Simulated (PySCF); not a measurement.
C3H5BrO3Si (SMILES O=C(O)/C(=C\Br)O[SiH3])

```json
{"atom": "O", "x (Å)": "0.0133", "y (Å)": "-1.7031", "z (Å)": "-0.1655"}
{"atom": "C", "x (Å)": "0.8195", "y (Å)": "-0.8154", "z (Å)": "-0.0013"}
{"atom": "O", "x (Å)": "2.1215", "y (Å)": "-1.0313", "z (Å)": "0.1010"}
{"atom": "C", "x (Å)": "0.3837", "y (Å)": "0.5962", "z (Å)": "0.0956"}
{"atom": "C", "x (Å)": "1.1752", "y (Å)": "1.6665", "z (Å)": "0.2740"}
{"atom": "Br", "x (Å)": "3.0273", "y (Å)": "1.6554", "z (Å)": "0.4549"}
{"atom": "O", "x (Å)": "-0.9273", "y (Å)": "0.7806", "z (Å)": "-0.0114"}
{"atom": "Si", "x (Å)": "-2.1434", "y (Å)": "-0.3216", "z (Å)": "-0.2387"}
{"atom": "H", "x (Å)": "2.3251", "y (Å)": "-1.9786", "z (Å)": "0.0281"}
{"atom": "H", "x (Å)": "0.7374", "y (Å)": "2.6511", "z (Å)": "0.3255"}
{"atom": "H", "x (Å)": "-2.0512", "y (Å)": "-0.9759", "z (Å)": "-1.5361"}
{"atom": "H", "x (Å)": "-2.2905", "y (Å)": "-1.2171", "z (Å)": "0.8998"}
{"atom": "H", "x (Å)": "-3.1949", "y (Å)": "0.6938", "z (Å)": "-0.2436"}
```

Geometry: GFN2-xTB.

All numbers below come from CAM-B3LYP/def2-SVPD, SCF density, gas phase (PySCF).

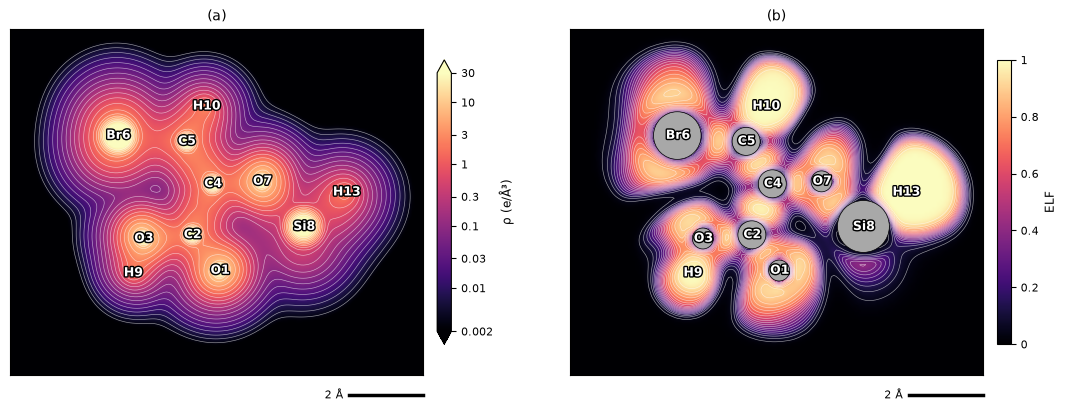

Figure 1. (a) total electron density; (b) electron localisation function on the plane of atoms C4, C5 and H10. Grey discs cover the atomic cores in the ELF map.

**What does the map show?**

The section cuts through O, C, Br, Si and H sites. C–O (1.21 Å): ρ is about 3.3 e/Å³ halfway; the ELF peaks at about 0.85 between the atoms (a multiple bond). C–C (1.34 Å): ρ at the midpoint is about 2.3 e/Å³; the ELF peaks at about 0.95 between the atoms (a multiple bond). Si–O (1.66 Å): ρ is about 1.1 e/Å³ halfway; the ELF peaks at about 0.90 between the atoms: a shared but strongly polarised pair. C–Br (1.86 Å): ρ is about 1.2 e/Å³ halfway; the ELF peaks at about 0.90 between the atoms: localised, covalent bonding. O–H (0.97 Å): the density is about 3.7 e/Å³ at the midpoint; the ELF climbs to about 1 towards the hydrogen, as it does in any bond to H (a covalent bond by its length). The ELF also peaks beside O1, Br6 and O7, away from the bonds: lone-pair regions.

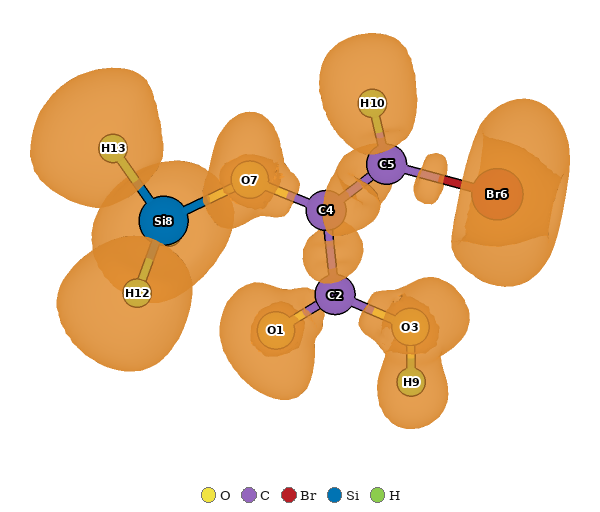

Figure 2. Isosurface of the electron localisation function at 0.75 (orange), seen at a tilt. Core shells and regions of very low density are left out.

**Where are the electrons localised?**

The surface consists of one region between bonded Br–C atoms (shared pairs), two regions between bonded C–C atoms (shared pairs), four regions around hydrogen nuclei, two regions on O in which the atom's valence shell and bonds are merged, one ring or bowl of non-bonding electrons around Br and one joined region spread over several atoms (H, O), in which their bonds and any lone pairs are merged.

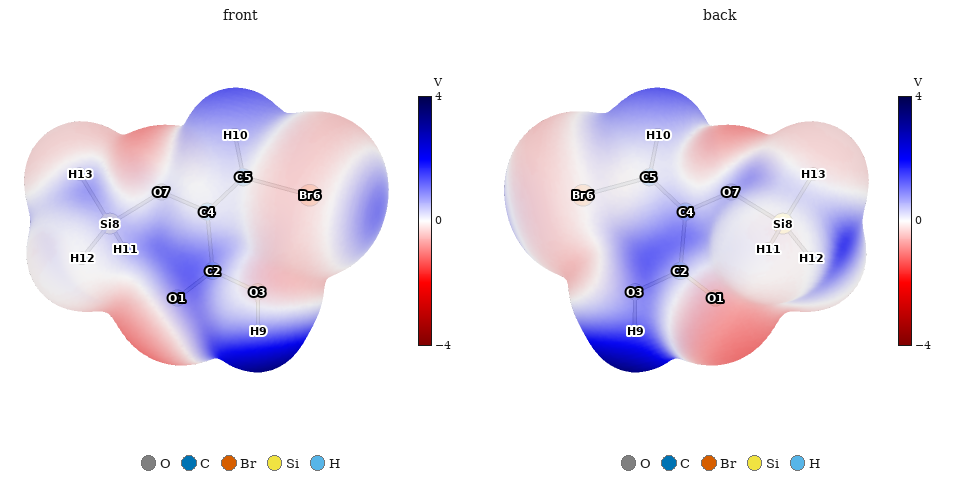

Figure 3. The molecular electrostatic potential painted on the density surface at 0.002 e/bohr³, seen from the front and from behind; red is negative and blue positive.

**Where is the surface potential most negative and most positive?**

The most negative region (about −1.0 V) lies over O1, the most positive (about +3.2 V) over H9. Br6 shows a σ-hole: about +1.0 V at the tip opposite its bond, against about −0.4 V on its flanks. O1 is a likely acceptor of a hydrogen bond.

**What dipole moment does the calculation give?**

Its dipole moment is 1.55 D.

Cost: the TDDFT CAM-B3LYP/def2-SVPD run behind this (13 atoms in its input) took 2.3 min of wall time on one thread of Arm Neoverse N1, with a peak memory of 1.1 GiB. The host was shared with other jobs.
